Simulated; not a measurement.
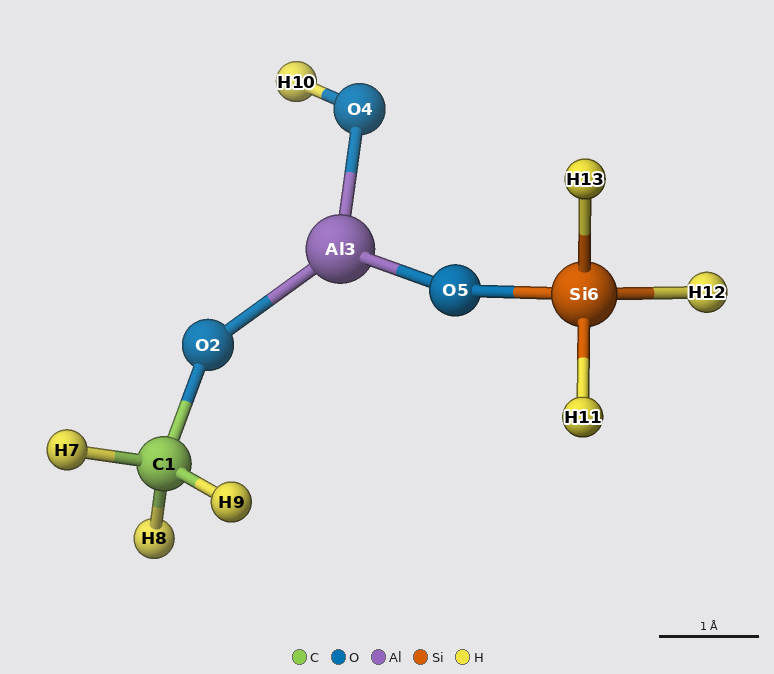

Atoms carry their numbers in the input. The geometry was computed by an optimisation with PBE0-D4/def2-TZVP.

**Describe the coordination of atom 4.**

O4 has 2 neighbours (Al3 at 1.69, H10 at 0.96 Å); the arrangement is bent.

**What is the geometry at Al3?**

Al3 has 3 neighbours (O2 at 1.68, O4 at 1.69, O5 at 1.67 Å); the arrangement is trigonal planar.

**How are the neighbours of atom 2 arranged?**

O2 has 2 neighbours (C1 at 1.40, Al3 at 1.68 Å); the arrangement is bent.

**Describe the coordination of atom 1.**

C1 has 4 neighbours (O2 at 1.40, H7 at 1.09, H8 at 1.09, H9 at 1.10 Å); the arrangement is tetrahedral.

**What is the dihedral angle C1–O2–Al3–O4?**

180° in size, that is anti.

Time and hardware: the PBE0-D4/def2-TZVP relaxation behind this took 20 s of wall time on one NVIDIA H100 GPU, with 2 threads of AMD EPYC 7R13. Shared host and GPU; development build.
